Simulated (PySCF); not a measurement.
C4H7OSSi (doublet)

```xyz
14

C     2.0489    0.1568    0.6326
C     0.9476    0.0719   -0.0815
C     0.2003   -1.0947   -0.5947
Si   -1.6379   -0.8004   -0.1234
C    -1.4536    1.0231    0.1063
S     0.0590    1.6195   -0.5201
O     0.5722    2.7325    0.2808
H     2.4260    1.1191    0.9383
H     2.6063   -0.7113    0.9452
H     0.2971   -1.1306   -1.6809
H     0.6142   -2.0202   -0.1989
H    -1.9589   -1.4773    1.1367
H    -2.5182   -1.2490   -1.2083
H    -2.2037    1.7600    0.3309
```

Geometry: GFN2-xTB.

Theory: UKS B3LYP, pcH-1 on C H O S Si, non-relativistic, mean-field spin-orbit, GIAO (PySCF).

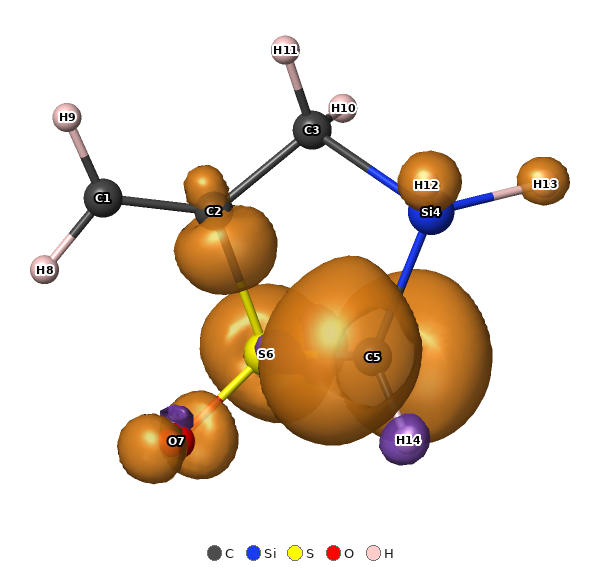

Figure 1. Isosurfaces of the spin density (α minus β) at +0.02 (orange) and −0.02 e/Å³ (purple), seen at a tilt.

Question: Where is the unpaired spin?

Answer: The unpaired spin (1 electron) lies mostly on C5 (about 0.6) and S6 (about 0.2), in electrons by Hirshfeld's partition.

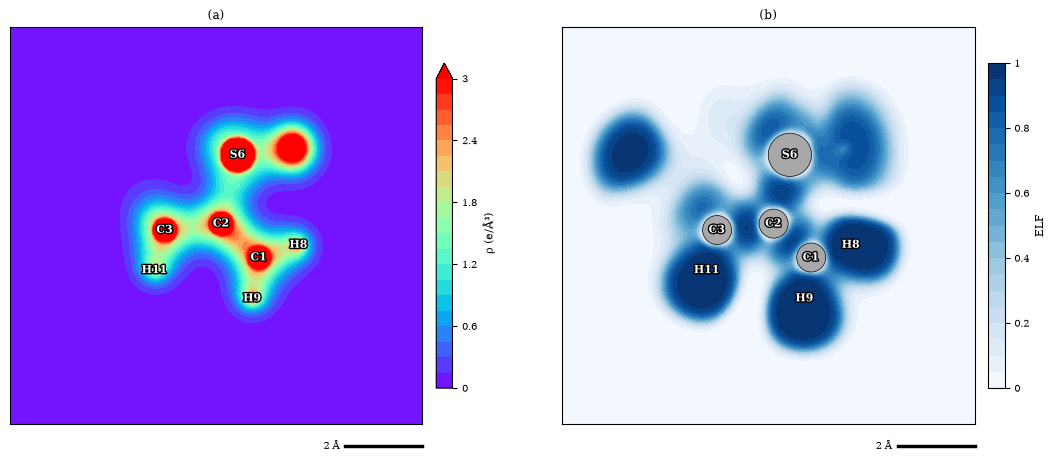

Figure 2. (a) total electron density; (b) ELF on the plane of atoms C2, C1 and H9. Grey discs cover the atomic cores in the ELF map.

Question: Read the bonding off the picture.

Answer:
- The section cuts through C, S and H sites.
- C–C (1.32 Å): ρ at the midpoint is about 2.4 e/Å³; the ELF peaks at about 0.90 between the atoms: a multiple bond.
- C–H (1.08 Å): ρ is about 2.1 e/Å³ halfway; the ELF climbs to about 1 towards the hydrogen, as it does in any bond to H (a covalent bond by its length).
- C–C (1.48 Å): ρ at the midpoint is about 1.8 e/Å³; the ELF peaks at about 0.95 between the atoms, as expected for a shared electron pair.
- C–S (1.84 Å): the density is about 1.3 e/Å³ at the midpoint; the ELF peaks at about 0.95 between the atoms (localised, covalent bonding).
- The ELF also peaks beside O7, away from the bonds: non-bonding electrons, paired or unpaired.

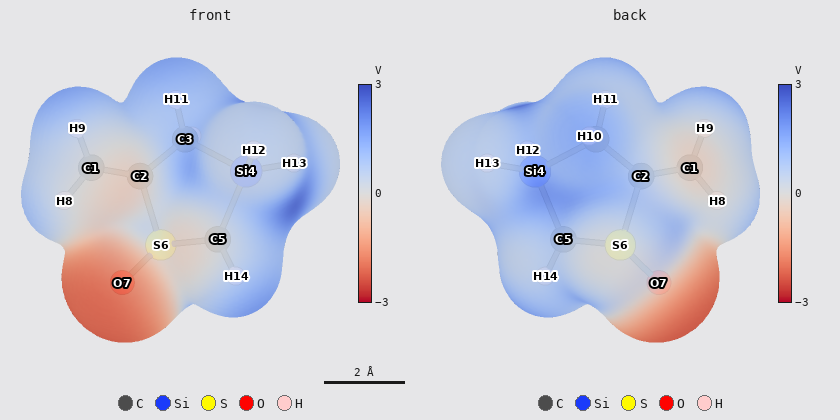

Figure 3. The molecular electrostatic potential painted on the density surface at 0.004 e/bohr³, seen from the front and from behind; red is negative and blue positive.

Question: Where is the surface potential most negative and most positive?

Answer: The most negative region (about −2.2 V) lies over O7, the most positive (about +2.3 V) over Si4. O7 is a likely acceptor of a hydrogen bond.

The PySCF run behind this (14 atoms in its input) took 94 s on one thread of Arm Neoverse V2, with a peak memory of 0.97 GiB. The host was shared with other jobs, which can slow a run.
